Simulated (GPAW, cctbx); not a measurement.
# Where the spherical-atom model fails for TiO₂

TiO₂ in the tetragonal space group I4₁/amd; a = 3.809 Å and c = 9.703 Å. X-ray intensities were simulated from a PBE density from GPAW (a 550 eV cutoff and 5 × 5 × 5 k-points), with known thermal motion and noise (60,000 counts for the strongest reflection, and 0.5 % on top), and then refined in cctbx with spherical atoms, as is usual. The goodness of fit tells how far the misfit exceeds the noise, for three ranges of the data; d is the spacing of the reflecting planes.

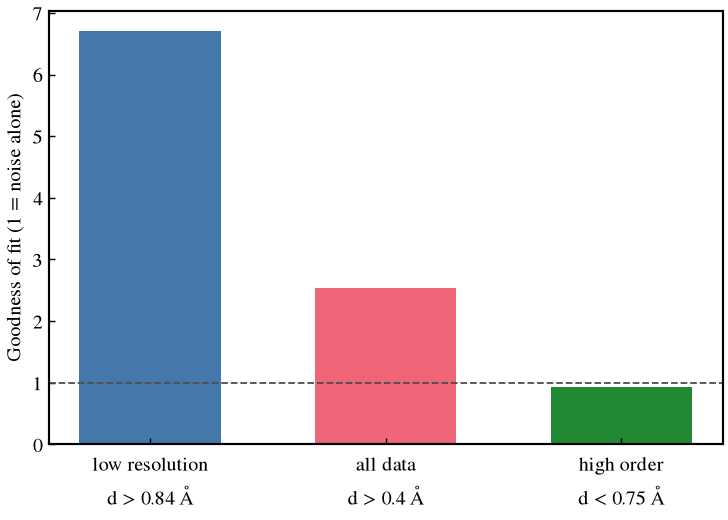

With the low-resolution data alone the goodness of fit is 6.7, with the high-order data 0.9. The shared and shifted outer electrons show at low angles; at high angles the cores do nearly all of the scattering, and they stay spherical. In all three fits the displacement parameters stay within 5 % or three standard uncertainties of the true ones.

| data | unique reflections | goodness of fit | R1 (%) |
| --- | --- | --- | --- |
| low resolution | 44 | 6.70 | 1.01 |
| all data | 338 | 2.54 | 0.64 |
| high order | 280 | 0.93 | 0.50 |

What the underlying runs cost (TiO2), on shared hosts:

| program | run | level | atoms | k-mesh | cutoff | hardware | runs | wall time |
| --- | --- | --- | --- | --- | --- | --- | --- | --- |
| GPAW | SCF and density | PBE | 6 | 5×5×5 | 550 eV | 4 MPI ranks of Arm Neoverse V1 | 1 | 19 s |
| cctbx | simulated reflections | – | – | – | – | 1 thread of Arm Neoverse V1 | 1 | 0.29 s |
| cctbx | refinement | – | – | – | – | 1 thread of Arm Neoverse V1 | 3 | 0.33 to 0.4 s each |

Each time is that of one step. Some steps read the files of earlier runs, which need not all be listed here.
